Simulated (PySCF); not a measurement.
# C5H8ClSi (SMILES [H]/[C]=C1/C[C@H](CCl)[SiH2]1) (doublet): what the fields show

Input file:

```
{"job": {"kind": "epr", "basis": "pcH-1"}, "charge": 0, "multiplicity": 2}
C      2.655077     0.373067    -0.923318
C      1.504191     0.110831    -0.444972
C      0.248576    -0.480772    -1.040865
C     -0.637221    -0.592891     0.218169
C     -2.006697     0.030920     0.074766
Cl    -1.884598     1.790753    -0.207998
Si     0.656475     0.284832     1.332265
H      3.585340     0.777410    -0.602278
H      0.435481    -1.436764    -1.531281
H     -0.179164     0.201857    -1.775954
H     -0.797404    -1.639538     0.489943
H     -2.552782    -0.378871    -0.777492
H     -2.598360    -0.097052     0.981801
H      0.355683     1.628762     1.800195
H      1.210991    -0.564553     2.385107
```

Command:

```sh
OMP_NUM_THREADS=1 python probes_run.py task.json out
```

Geometry: GFN2-xTB.

Level of theory: UKS B3LYP, pcH-1 on C Cl H Si, non-relativistic, mean-field spin-orbit, GIAO in PySCF.

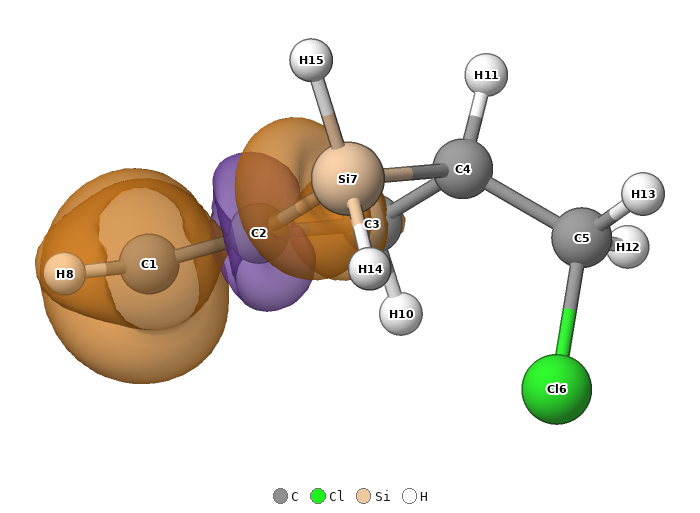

Figure 1. Isosurfaces of the spin density at +0.02 (orange) and −0.02 e/Å³ (purple), seen from one side.

**Describe the spin distribution.**

The unpaired spin (1 electron) lies mostly on C1 (about 0.7) and Si7 (about 0.1), in electrons by Hirshfeld's partition.

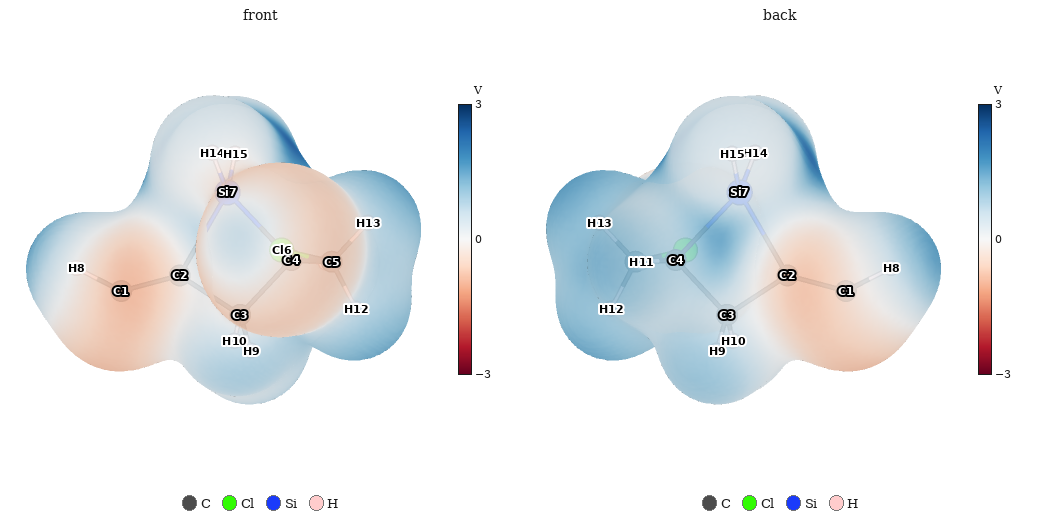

Figure 2. The electrostatic potential painted on the density surface at 0.004 e/bohr³, seen from the front and from behind; red is negative and blue positive.

**Describe the electrostatic potential map.**

The most negative region (about −0.9 V) lies over the π face of C1 and C2, the most positive (about +2.2 V) over Si7. Cl6 shows a σ-hole: about +0.4 V at the tip opposite its bond, against about −0.4 V on its flanks.

The PySCF run behind this (15 atoms in its input) took 1.9 min of wall time on one thread of Arm Neoverse V1, with a peak memory of 0.97 GiB. The host was shared, so the time is rough.
